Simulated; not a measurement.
# Electron–phonon coupling of MoW on finer and finer meshes

MoW, cubic, space group Pm3̄m (No. 221), with a = 3.172 Å. Computed with PBE. λ is the coupling constant of electrons and phonons, and the mesh of the coupling is the one on which the scattering of electrons was summed.

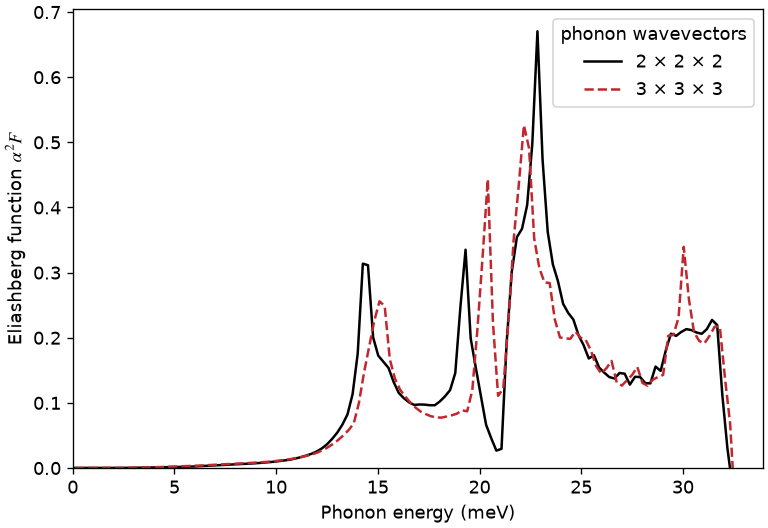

| phonon wavevectors | k-points | mesh of the coupling | λ | resistivity at 300 K (μΩ cm) |
| --- | --- | --- | --- | --- |
| 2 × 2 × 2 | 8 × 8 × 8 | 12 × 12 × 12 | 0.351 | 8.61 |
| 3 × 3 × 3 | 9 × 9 × 9 | 12 × 12 × 12 | 0.339 | 8.21 |

From the coarser to the finer set of meshes λ goes from 0.351 to 0.339, a change of 3.4 %. The mesh of the coupling stays the same; phonon wavevectors and k-points change. How far the last value still is from that of endlessly fine meshes can't be read off these runs.

Spin–orbit coupling is left out; with W in the crystal it can change these values noticeably.

The structure was drawn up for calculations; no measured crystal of this kind stands behind it.

Wall times of the underlying runs (DFPT phonons and electron-phonon coupling, PBE, MoW, 2 atoms, cutoff 420 eV, dense mesh 12×12×12), all on 4 threads of Intel Xeon Platinum 8375C at 2.90GHz (Ice Lake), shared host:

| k-mesh | q-mesh | wall time |
| --- | --- | --- |
| 8×8×8 | 2×2×2 | 32 s |
| 9×9×9 | 3×3×3 | 2.4 min |
